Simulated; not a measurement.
**N2Ta2 (triplet): density, localisation and related maps**

Input

```
crystal:
  periodic: [false, false, false]
  atoms:
    - {symbol: Ta, position_ang: [1.371176, -0.015756, -0.041414]}
    - {symbol: Ta, position_ang: [-1.359795, 0.011606, 0.082312]}
    - {symbol: N, position_ang: [-0.043963, 1.287592, 0.074026]}
    - {symbol: N, position_ang: [0.032583, -1.283451, -0.114934]}
basis:
  gaussian: {orbitals: def2-TZVP, initial_orbitals: start.molden}
magnetization: {spin_polarized: true, initial_magnetization: 2}
hamiltonian: {xc: pbe0, dispersion: d4}
scf: {omitted_lower_state_checks: [starts]}
output: {orbitals: {seedname: orbitals}}
```

Command:

```sh
dft run in.yaml --threads 4 --pin off --events-out ev --progress --plain --max-ram 3916MiB
```

Geometry: r2SCAN-D4/def2-TZVP; ⟨S²⟩ = 2.30, above the pure value of 2.00; core potentials replace the inner electrons of Ta.

Computed with UKS PBE0-D4/def2-TZVP.

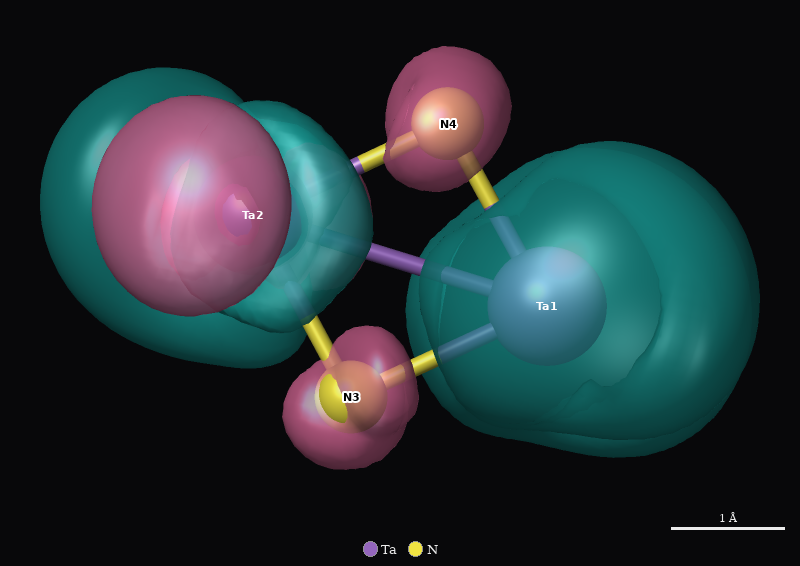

Figure 1. Isosurfaces of the spin density (α minus β) at +0.02 (teal) and −0.02 e/Å³ (pink), seen across its widest extent.

**Describe the spin distribution.**

The unpaired spin (2 electrons) lies mostly on Ta1 (about 1.8) and Ta2 (about 0.2), in electrons by Hirshfeld's partition.

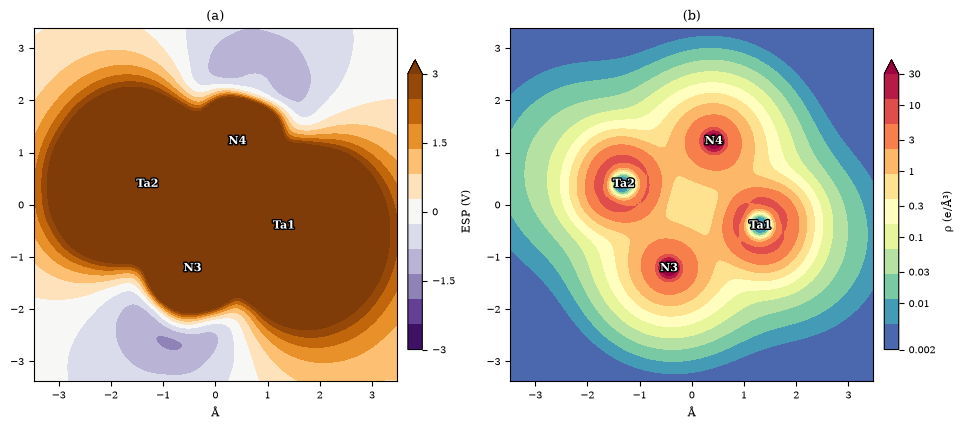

Figure 2. (a) molecular electrostatic potential; (b) electron density on the molecular plane.

**Describe what can be read from this map.**

- The section cuts through Ta and N sites.
- Ta–N (1.83 Å): ρ at the midpoint is about 1.4 e/Å³.
- Ta–Ta (2.73 Å): ρ is about 0.48 e/Å³ halfway.
- Ta–N (1.91 Å): the density is about 1.2 e/Å³ at the midpoint.
- In this plane, outside the dense part of the molecule, the potential is most negative (−1.4 V) near N3 and N4.

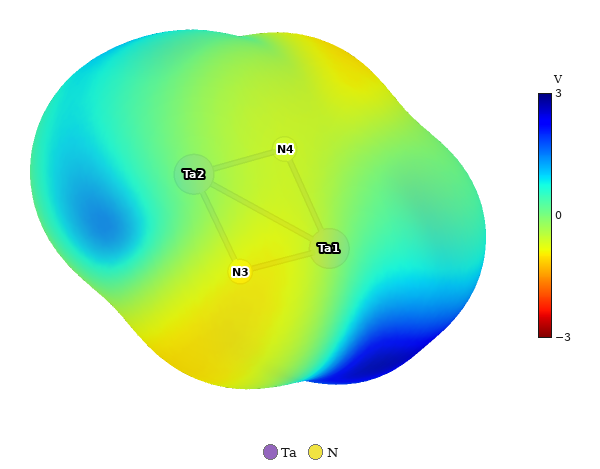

Figure 3. The electrostatic potential painted on the density surface at 0.001 e/bohr³, seen at a tilt; red is negative and blue positive.

**Describe the electrostatic potential map.**

The most negative region (about −1.1 V, or −25 kcal/mol for a unit charge) lies over N4, the most positive (about +2.6 V, or +60 kcal/mol for a unit charge) over Ta1.

The PBE0-D4/def2-TZVP single point behind this (4 atoms in its input) took 9 s (wall time) on 4 threads of Arm Neoverse V2. The host was shared, and the program was a development build.
